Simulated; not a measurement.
Geometry relaxation of GaAsN (part 2 of 2)

The same run, continued: GaAsN (slab, 3 atoms in the cell); DFT PBE+D3(BJ), scalar-relativistic, plane waves, PAW, PAW set soft_1, spin-polarised; cutoff 420 eV, 9×9×1 k-mesh, Gaussian smearing of 0.05 eV, collinear spins. The input holds or restrains some coordinates. Forces given for the steps count only the free coordinates.

Geometry of the input (Å; fractional positions):
```
4.0242  0.0000  0.0000
-2.0121  3.4850  0.0000
0.0000  0.0000  16.0876
Ga 0.3333  0.6667  0.2852
As 0.6667  0.3333  0.2486
N  1.2222  1.1111  0.3133
```

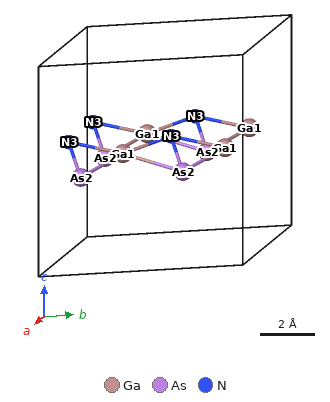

*The geometry at step 2 of the log (ball-and-stick view of the 2 × 2 repeat of the cell, with the vacuum cut short, seen slightly off an axis; atoms are numbered from 1 in the order of the input).*

### Log, continued
```
SCF iter   1: F=—  HF=-9020.234514 eV  |F-HF|=—  |Δ(HF+E_count)|=         —  Δρ=2.39e-3 (↑2.07e-3 ↓2.39e-3)  dr2=3.49e-3  dr2_m=9.49e-3  M=-0.000 μB ∫|m|=0.030 μB  β_m=0.30  ethr=1.09e-4  p=-0.053 e·Å  D=-4.27e-2 V/Å  ΔV_dip=0.69 eV  dr2_dipole=1.32e-4  V_vac-E_F(+/−)=4.93/4.24 eV  ⟨swp⟩=2.9  Hψ=2846  notcnv=0  defer=50
efield: sawtooth ramp at fractional position 0.7610 (handed on by an earlier solve), width 0.0400; the density the first Hamiltonian is built on has a dipole p = -0.053 e·Å; the dipole correction subtracts the counter field D = -4.27e-2 V/Å, which shifts the + side's vacuum level by +0.69 eV against the − side's; the planar-averaged density in the ramp window peaks in size at 5.4e-6 e/Å³
preconditioner: auto → Resta (q_TF=auto, 1.980 Å⁻¹)  ε∞=1.7  [insulator: Δε(μ)=0.103 eV  Ē_g=14.067 eV  σ=0.050 eV  W_gap=0.85  n_scr=40 (ndim 8)  ℏωp=11.9 eV  f_vac=0.723  D(μ)=1.28/eV (n_scr^D=4)  ε∞_Penn≈1.7  vacuum switching on, ρ_ref=1.4e-2 e/Å³]
spin=Collinear: Resta preconditioning applied to the charge; magnetization (m = ρ↑ − ρ↓) channel mixes plain (no charge-response kernel on spin).
SCF iter   2: F=—  HF=-9020.238553 eV  |F-HF|=—  |Δ(HF+E_count)|=   4.04e-3  Δρ=1.73e-3 (↑1.57e-3 ↓1.73e-3)  dr2=8.08e-4  dr2_m=5.40e-3  M=-0.001 μB ∫|m|=0.022 μB  β_m=0.30  ethr=1.06e-5  p=-0.057 e·Å  D=-4.55e-2 V/Å  ΔV_dip=0.73 eV  dr2_dipole=7.89e-5  V_vac-E_F(+/−)=4.98/4.24 eV  ⟨swp⟩=2.0  Hψ=1684  notcnv=0  defer=50  κ⁻¹=1.0e0(r=1)
density mixer auto → broyden: gapped, with many states about μ (density of states about μ 0.81 of a free-electron gas's, 40 screened modes)
SCF iter   3: F=—  HF=-9020.242509 eV  |F-HF|=—  |Δ(HF+E_count)|=   3.96e-3  Δρ=9.85e-4 (↑9.85e-4 ↓9.66e-4)  dr2=4.63e-4  dr2_m=1.87e-3  M=-0.000 μB ∫|m|=0.013 μB  β_m=0.30  ethr=2.45e-6  p=-0.061 e·Å  D=-4.90e-2 V/Å  ΔV_dip=0.79 eV  dr2_dipole=3.04e-5  V_vac-E_F(+/−)=5.01/4.22 eV  ⟨swp⟩=2.0  Hψ=1635  notcnv=0  defer=50  κ⁻¹=7.5e-1(r=2)
SCF iter   4: F=—  HF=-9020.244181 eV  |F-HF|=—  |Δ(HF+E_count)|=   1.67e-3  Δρ=4.28e-4 (↑4.28e-4 ↓3.68e-4)  dr2=5.37e-5  dr2_m=3.16e-4  M=-0.000 μB ∫|m|=0.006 μB  β_m=0.30  ethr=1.40e-6  p=-0.061 e·Å  D=-4.89e-2 V/Å  ΔV_dip=0.79 eV  dr2_dipole=5.42e-7  V_vac-E_F(+/−)=5.02/4.24 eV  ⟨swp⟩=2.0  Hψ=1637  notcnv=0  defer=50  κ⁻¹=8.7e-2(r=3)
SCF iter   5: F=—  HF=-9020.244473 eV  |F-HF|=—  |Δ(HF+E_count)|=   2.92e-4  Δρ=1.02e-4 (↑9.71e-5 ↓1.02e-4)  dr2=1.18e-5  dr2_m=1.79e-5  M=-0.000 μB ∫|m|=0.001 μB  β_m=0.39  ethr=1.63e-7  p=-0.061 e·Å  D=-4.87e-2 V/Å  ΔV_dip=0.78 eV  dr2_dipole=3.94e-8  V_vac-E_F(+/−)=5.02/4.24 eV  ⟨swp⟩=2.0  Hψ=1647  notcnv=0  defer=50  κ⁻¹=1.7e-3(r=4)
iter 6 did not close the SCF: its close was put off for a magnetic moment that had not settled (scf_convergence_deferred on its scf_iter line)
SCF iter   6: F=-9020.244480 eV  HF=-9020.244480 eV  |F-HF|=4.12e-7  |Δ(HF+E_count)|=   6.84e-6  Δρ=3.46e-5 (↑2.02e-5 ↓3.46e-5)  dr2=8.50e-7  dr2_m=1.25e-6  M=-0.000 μB ∫|m|=0.000 μB  β_m=0.30  ethr=9.83e-9  p=-0.061 e·Å  D=-4.86e-2 V/Å  ΔV_dip=0.78 eV  dr2_dipole=1.22e-9  V_vac-E_F(+/−)=5.01/4.23 eV  ⟨swp⟩=11.7  Hψ=5631  notcnv=0  κ⁻¹=8.1e-5(r=5)
iter 7 did not close the SCF: its close was put off for a magnetic moment that had not settled (scf_convergence_deferred on its scf_iter line)
SCF iter   7: F=-9020.244481 eV  HF=-9020.244481 eV  |F-HF|=1.26e-8  |Δ(HF+E_count)|=   7.92e-7  Δρ=1.09e-5 (↑5.84e-6 ↓1.09e-5)  dr2=1.40e-7  dr2_m=1.17e-7  M=-0.000 μB ∫|m|=0.000 μB  β_m=0.63  ethr=2.58e-9  p=-0.061 e·Å  D=-4.86e-2 V/Å  ΔV_dip=0.78 eV  dr2_dipole=9.76e-10  V_vac-E_F(+/−)=5.02/4.23 eV  ⟨swp⟩=4.6  Hψ=4380  notcnv=0  κ⁻¹=1.0e-5(r=6)
iter 8 did not close the SCF: its close was put off for a magnetic moment that had not settled (scf_convergence_deferred on its scf_iter line)
SCF iter   8: F=-9020.244481 eV  HF=-9020.244481 eV  |F-HF|=5.48e-9  |Δ(HF+E_count)|=   8.74e-8  Δρ=2.50e-6 (↑2.50e-6 ↓1.51e-6)  dr2=1.25e-8  dr2_m=5.30e-9  M=-0.000 μB ∫|m|=0.000 μB  β_m=0.30  ethr=4.25e-10  p=-0.061 e·Å  D=-4.85e-2 V/Å  ΔV_dip=0.78 eV  dr2_dipole=1.65e-10  V_vac-E_F(+/−)=5.02/4.23 eV  ⟨swp⟩=2.7  Hψ=3483  notcnv=0  κ⁻¹=1.9e-6(r=7)
iter 9 did not close the SCF: its close was put off for a magnetic moment that had not settled (scf_convergence_deferred on its scf_iter line)
SCF iter   9: F=-9020.244481 eV  HF=-9020.244481 eV  |F-HF|=4.13e-9  |Δ(HF+E_count)|=   9.32e-9  Δρ=8.82e-7 (↑7.65e-7 ↓8.82e-7)  dr2=1.03e-9  dr2_m=1.09e-9  M=-0.000 μB ∫|m|=0.000 μB  β_m=0.30  ethr=3.79e-11  p=-0.061 e·Å  D=-4.85e-2 V/Å  ΔV_dip=0.78 eV  dr2_dipole=4.68e-12  V_vac-E_F(+/−)=5.02/4.23 eV  ⟨swp⟩=1.9  Hψ=3342  notcnv=0  κ⁻¹=1.6e-7(r=8)
SCF iter  10: F=-9020.244481 eV  HF=-9020.244481 eV  |F-HF|=3.35e-10  |Δ(HF+E_count)|=   4.80e-9  Δρ=2.70e-7 (↑2.42e-7 ↓2.70e-7)  dr2=3.32e-11  dr2_m=1.22e-10  M=0.000 μB ∫|m|=0.000 μB  ethr=3.13e-12  p=-0.061 e·Å  D=-4.85e-2 V/Å  ΔV_dip=0.78 eV  dr2_dipole=2.37e-15  V_vac-E_F(+/−)=5.02/4.23 eV  ⟨swp⟩=1.8  Hψ=3580  notcnv=0
the starting moments were not kept: the SCF closed with an absolute magnetisation of 1.7e-5 μB, where they sum to 3 μB in size (1 site). That is at most 0.1 of that sum. Measured as dr2_m measures the in/out step, that magnetisation stands 1.0e-10 eV from none, at or under the dr2_threshold of 3.2e-6 eV: it is no larger than a step whose dr2_m would equal this threshold.
SCF 3 converged in 10 iterations: F = -9020.244481 eV  dr2 = 3.32e-11
relax step   3: F+E_penalty+E_count = -9020.24448096 eV  Δ(F+E_penalty+E_count) = -3.404e-3 eV  max|allowed force component| = 8.671e-3 eV/Å  Δτ_max = 0.0290 Å  (10 SCF iters, dr2 threshold 3.24e-6 eV, accepted)
iter 1 solved again at ethr=1.00e-12 eV; its pass at ethr=3.10e-3 eV (dr2=3.16e-11 eV) is discarded
SCF iter   1: F=—  HF=-9020.244481 eV  |F-HF|=—  |Δ(HF+E_count)|=         —  Δρ=2.70e-7 (↑2.42e-7 ↓2.70e-7)  dr2=3.34e-11  dr2_m=1.22e-10  M=0.000 μB ∫|m|=0.000 μB  β_m=0.30  ethr=1.00e-12  p=-0.061 e·Å  D=-4.85e-2 V/Å  ΔV_dip=0.78 eV  dr2_dipole=2.03e-15  V_vac-E_F(+/−)=5.02/4.23 eV  ⟨swp⟩=2.1  Hψ=4013  notcnv=0
efield: sawtooth ramp at fractional position 0.7610 (handed on by an earlier solve), width 0.0400; the density the first Hamiltonian is built on has a dipole p = -0.061 e·Å; the dipole correction subtracts the counter field D = -4.85e-2 V/Å, which shifts the + side's vacuum level by +0.78 eV against the − side's; the planar-averaged density in the ramp window peaks in size at 5.3e-6 e/Å³
preconditioner: auto → Resta (q_TF=auto, 1.980 Å⁻¹)  ε∞=1.7  [insulator: Δε(μ)=0.104 eV  Ē_g=14.071 eV  σ=0.050 eV  W_gap=0.85  n_scr=40 (ndim 8)  ℏωp=11.9 eV  f_vac=0.723  D(μ)=1.33/eV (n_scr^D=4)  ε∞_Penn≈1.7  vacuum switching on, ρ_ref=1.4e-2 e/Å³]
spin=Collinear: Resta preconditioning applied to the charge; magnetization (m = ρ↑ − ρ↓) channel mixes plain (no charge-response kernel on spin).
iter 2 did not close the SCF: its close was put off for a magnetic moment that had not settled (scf_convergence_deferred on its scf_iter line)
SCF iter   2: F=-9020.244481 eV  HF=-9020.244481 eV  |F-HF|=2.06e-10  |Δ(HF+E_count)|=  1.76e-10  Δρ=2.12e-7 (↑2.12e-7 ↓1.99e-7)  dr2=1.23e-11  dr2_m=8.14e-11  M=0.000 μB ∫|m|=0.000 μB  β_m=0.30  ethr=1.00e-12  p=-0.061 e·Å  D=-4.85e-2 V/Å  ΔV_dip=0.78 eV  dr2_dipole=1.52e-13  V_vac-E_F(+/−)=5.02/4.23 eV  ⟨swp⟩=2.8  Hψ=2576  notcnv=0  κ⁻¹=1.0e0(r=1)
density mixer auto → broyden: gapped, with many states about μ (density of states about μ 0.81 of a free-electron gas's, 40 screened modes)
iter 3 did not close the SCF: its close was put off for a magnetic moment that had not settled (scf_convergence_deferred on its scf_iter line)
SCF iter   3: F=-9020.244481 eV  HF=-9020.244481 eV  |F-HF|=3.27e-11  |Δ(HF+E_count)|=  2.00e-10  Δρ=1.51e-7 (↑1.23e-7 ↓1.51e-7)  dr2=7.07e-12  dr2_m=3.76e-11  M=0.000 μB ∫|m|=0.000 μB  β_m=1.20  ethr=1.00e-12  p=-0.061 e·Å  D=-4.85e-2 V/Å  ΔV_dip=0.78 eV  dr2_dipole=7.43e-13  V_vac-E_F(+/−)=5.02/4.23 eV  ⟨swp⟩=1.7  Hψ=2772  notcnv=0  κ⁻¹=6.9e-1(r=2)
SCF iter   4: F=-9020.244481 eV  HF=-9020.244481 eV  |F-HF|=5.46e-12  |Δ(HF+E_count)|=  8.19e-11  Δρ=3.64e-8 (↑3.64e-8 ↓3.37e-8)  dr2=1.34e-12  dr2_m=2.27e-12  M=0.000 μB ∫|m|=0.000 μB  ethr=1.00e-12  p=-0.061 e·Å  D=-4.85e-2 V/Å  ΔV_dip=0.78 eV  dr2_dipole=2.68e-14  V_vac-E_F(+/−)=5.02/4.23 eV  ⟨swp⟩=1.5  Hψ=2683  notcnv=0
the starting moments were not kept: the SCF closed with an absolute magnetisation of 3.7e-6 μB, where they sum to 3 μB in size (1 site). That is at most 0.1 of that sum. Measured as dr2_m measures the in/out step, that magnetisation stands 7.1e-12 eV from none, at or under the dr2_threshold of 1.0e-7 eV: it is no larger than a step whose dr2_m would equal this threshold.
SCF 4 converged in 4 iterations: F = -9020.244481 eV  dr2 = 1.34e-12
relax step   4: F+E_penalty+E_count = -9020.24448096 eV  Δ(F+E_penalty+E_count) = -1.182e-10 eV  max|allowed force component| = 8.670e-3 eV/Å  Δτ_max = 0.0000 Å  (4 SCF iters, accepted)
```

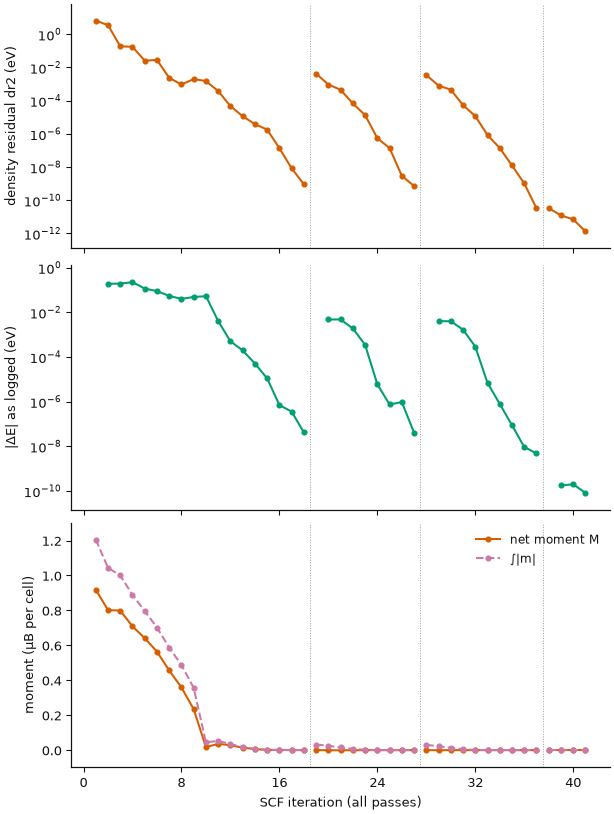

*Convergence of the self-consistent field: density residual dr2, size of the energy change and magnetic moment against the SCF iteration. The dotted lines part the SCF passes of the relaxation: geometry steps, rejected trials and re-solves on a re-selected basis.*

The passes take 18, 9, 10 and 4 iterations. The net moment goes from 0.9 to 0.0 μB per cell, and ∫|m| falls to zero.

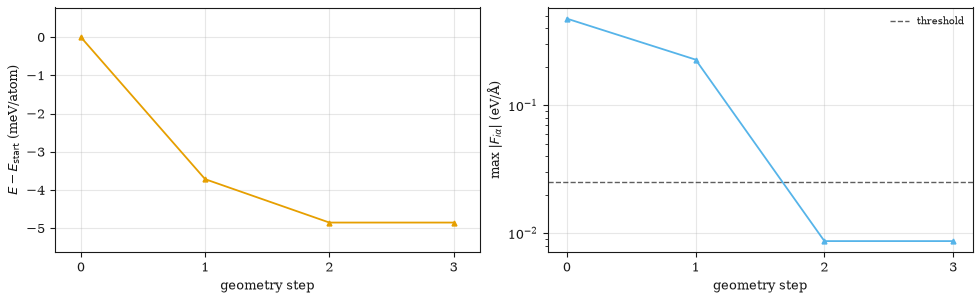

*Progress of the restrained relaxation, step by step (the first geometry is step 0 here and step 1 in the log).*

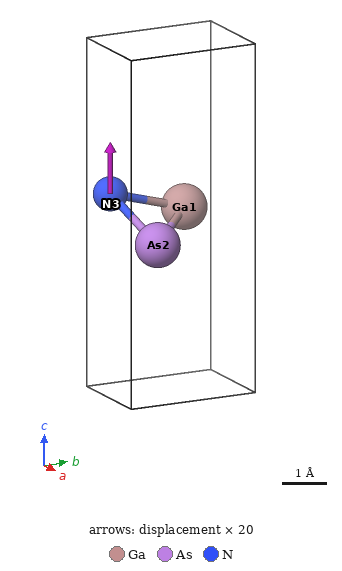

*The starting structure with the displacements as pink arrows, magnified 20 times (ball-and-stick view of the cell of the calculation, with the vacuum cut short, seen slightly off an axis).*

The largest move is that of N3, 0.061 Å. As and Ga stay in place. The cell doesn't change. Among the contacts that change: As2–N3 1.866 → 1.900 Å, Ga1–N3 2.098 → 2.112 Å. Among the angles that change: Ga1–N3–Ga1 147.0° → 144.6°, N3–Ga1–N3 147.0° → 144.6°. After 3 geometry steps the energy has fallen by 4.9 meV per atom. Largest force component: 0.48 eV/Å at the start, 0.0087 eV/Å at the end. (Atoms are counted from 1 in the order of the input.)

```
SCF converged after 4 iterations
Stability not checked: this state was not tested for a lower state beside it, because the mixer in use, unlike msr1, does not test its closes by its own steps (another_mixer; see scf.mixing.algorithm and scf.lower_state_search)
Magnetization: 0.0000 μB (16.5000 up, 16.5000 down)
Absolute magnetization: 0.0000 μB (∫|ρ↑−ρ↓|, with the PAW one-centre terms)
Spin contamination: 0.0000 ħ² per cell (⟨S²⟩ above its minimum at these occupations)
Per-site moments (μB) at R_I (Å): [(-1.7525673442393257e-8, 0.8713130594299927), (2.926124321521618e-10, 0.783827519929572), (2.0594840229236176e-6, 0.783827519929572)]
Free energy (F): -9020.244481 eV
Harris-Foulkes:  -9020.244481 eV  (|F-HF|=5.46e-12)
Internal energy: -9020.242819 eV  (E = F + TS)
E sigma→0 (E₀):  -9020.243650 eV
Entropy (-TS):   -0.001662 eV (-0.554 meV/atom)
Fermi energy:    -1.653540 eV
Dipole field:    D = -0.048543 V/Å  (p = -0.060525 e·Å, saw-weighted, corrected)
Work function:   Φ+ = 5.0152 eV   Φ− = 4.2343 eV
Levels:          The Fermi level and band energies are counted from a zero that moves with the ramp; work functions are not
--- Per-component energies (eV) ---
  E_band       = -650.868397
  E_kinetic    = 332.798075
  E_local      = -17622.138648  (includes V_loc(G=0)·N_el)
  E_nonlocal   = -450.609881
  E_hartree    = 8913.208299
  E_xc         = -191.798353
  E_vxc        = -202.940507  (∫ρ·V_xc dr)
  E_paw        = -4129.744938  (= ΣΔE_a)
  E_vpaw       = -534.202383  (= ΣTr[D̂ρ^β])
  E_aug_tail   = 0.000536  (compensation charges beyond the density's cutoff)
  E_efield     = 0.001469  (sawtooth field / dipole correction)
  E_vefield    = -0.192123  (∫n·V_field dr)
  E_ewald      = 4128.432850
  E_disp       = -0.392228  (pairwise vdW)
  E_smearing   = -0.001662  (= −TS)
  E_closure    = -0.000000  (closes the sum)
  Σ components = -9020.244481   (vs F -9020.244481, Δ=0.00e0)
--- Forces (eV/Å), atoms counted from 1 ---
  atom   1  Ga    -0.26233124    -0.15145701     1.27707984
  atom   2  As    -0.32687026    -0.18871863    -1.28575231
  atom   3  N      0.58920180     0.34017582     0.00866993
  max |Σ_I F_I| component: 2.55e-6 eV/Å
--- Band table (eV; the first three rows and the last of 50) ---
  k-point 0 ↑: bands = ["-37.7960", "-37.7916", "-37.7854", "-37.7600", "-37.7567", "-18.5019", "-16.8767", "-16.8312", "-16.8005", "-16.7668", "-16.2319", "-11.2346", "-6.2048", "-6.0295", "-4.6199", "-2.8468", "-1.8937", "-1.7186", "0.1888", "2.1020", "2.4992", "3.3300"]
  k-point 1 ↑: bands = ["-37.7959", "-37.7916", "-37.7854", "-37.7601", "-37.7566", "-18.4131", "-16.8796", "-16.8314", "-16.8062", "-16.7668", "-16.2562", "-11.2636", "-7.1006", "-5.5712", "-4.5013", "-2.8301", "-2.5801", "-0.8844", "0.5570", "2.1917", "2.6910", "3.4364"]
  k-point 2 ↑: bands = ["-37.7957", "-37.7916", "-37.7854", "-37.7602", "-37.7563", "-18.1609", "-16.8948", "-16.8269", "-16.8190", "-16.7664", "-16.3372", "-11.3767", "-8.0250", "-5.5270", "-4.7043", "-3.0972", "-2.1235", "-0.3288", "1.1167", "2.6011", "3.3357", "3.7510"]
  k-point 24 ↓: bands = ["-37.7958", "-37.7904", "-37.7861", "-37.7602", "-37.7560", "-18.1464", "-16.8241", "-16.8085", "-16.7904", "-16.7796", "-15.7747", "-12.3823", "-8.1370", "-6.3639", "-5.0447", "-3.4309", "-1.2179", "0.0499", "0.9915", "3.7907", "4.2830", "5.3450"]
--- Relaxed structure (4 steps of the walk, 4 accepted, 0 SCFs on fresh bases) ---
  F+E_penalty+E_count = -9020.24448096 eV   max|allowed force component| = 8.670e-3 eV/Å
  atoms:
    - { symbol: Ga, position: [0.3333333333, 0.6666666666499999, 0.28516387269999993] }
    - { symbol: As, position: [0.6666666667, 0.3333333333499998, 0.248638653] }
    - { symbol: N, position: [1.2222222222, 1.1111111110999998, 0.3170604422703455] }
--- Löwdin populations: 3 sites ---
  site symbol       q [e]    m [muB]
     0     Ga     12.6440    -0.0000
     1     As     14.6040    -0.0000
     2      N      5.6018     0.0000
  spilling = 0.004553 (of n_electrons = 33.000000)
```

### File populations.tsv
```
# site	symbol	l	j	q_up	q_dn
# orbitals = lowdin
# n_electrons = 33.000000
# spilling = 0.004553
0	Ga	0_4S	-	0.575588	0.575588
0	Ga	1_4P	-	0.752769	0.752769
0	Ga	2_3D	-	4.993649	4.993649
1	As	0_4S	-	0.770923	0.770923
1	As	1_4P	-	1.531435	1.531435
1	As	2_3D	-	4.999620	4.999620
2	N	0_2S	-	0.858252	0.858251
2	N	1_2P	-	1.942645	1.942643
```

### Trajectory as extended XYZ (Å, eV, eV/Å), 4 frames, from step=1 to step=4
```
3
Lattice="4.0242 0.0000 0.0000 -2.0121 3.4850 0.0000 0.0000 0.0000 16.0876" Properties=species:S:1:pos:R:3:forces:R:3 step=1 energy=-9020.22993
Ga    0.0000    2.3233    4.5876   -0.2490  -0.1437   1.1738
As    2.0121    1.1617    4.0000   -0.0107  -0.0062  -1.6506
N     2.6828    3.8722    5.0401    0.2596   0.1499   0.4768
3
Lattice="4.0242 0.0000 0.0000 -2.0121 3.4850 0.0000 0.0000 0.0000 16.0876" Properties=species:S:1:pos:R:3:forces:R:3 step=2 energy=-9020.24108
Ga    0.0000    2.3233    4.5876   -0.2552  -0.1473   1.2279
As    2.0121    1.1617    4.0000   -0.1836  -0.1060  -1.4557
N     2.6828    3.8722    5.0718    0.4387   0.2533   0.2278
3
Lattice="4.0242 0.0000 0.0000 -2.0121 3.4850 0.0000 0.0000 0.0000 16.0876" Properties=species:S:1:pos:R:3:forces:R:3 step=3 energy=-9020.24448
Ga    0.0000    2.3233    4.5876   -0.2623  -0.1515   1.2771
As    2.0121    1.1617    4.0000   -0.3269  -0.1887  -1.2858
N     2.6828    3.8722    5.1007    0.5892   0.3402   0.0087
3
Lattice="4.0242 0.0000 0.0000 -2.0121 3.4850 0.0000 0.0000 0.0000 16.0876" Properties=species:S:1:pos:R:3:forces:R:3 step=4 energy=-9020.24448
Ga    0.0000    2.3233    4.5876   -0.2623  -0.1515   1.2771
As    2.0121    1.1617    4.0000   -0.3269  -0.1887  -1.2858
N     2.6828    3.8722    5.1007    0.5892   0.3402   0.0087
```

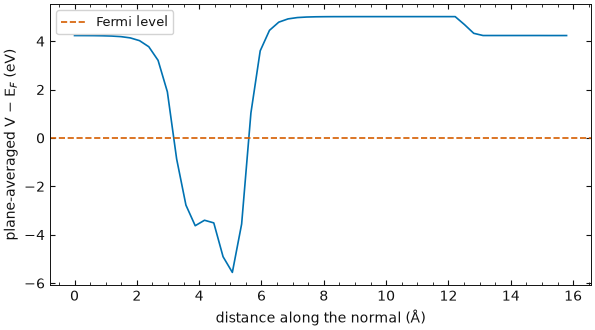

*Plane average of the electrostatic potential energy of an electron across the cell, from the Fermi level.*

The vacuum level lies 5.02 eV above the Fermi level on the upper side and 4.23 eV on the lower.

### Key numbers

- outcome: converged under the restraints of the input
- electrons treated: 33
- free energy: −9020.2445 eV
- work function, top face: 5.02 eV
- work function, bottom face: 4.23 eV
- Fermi energy: −1.654 eV
- gap on the k-point mesh: none (metallic)
- net moment of the cell: 0.00 μB
- integrated absolute moment: 0.00 μB
- final volume: 225.62 Å³
- work function (upper face): 5.02 eV
- largest force (length of the vector) at the end, held atoms and coordinates included: 1.340 eV/Å
- wall time: 2 min
- peak memory: 0.54 GiB

Warnings of the run: some starting moments were not kept.

Hardware: one thread of Arm Neoverse V2. The host was shared, and the program was a development build.
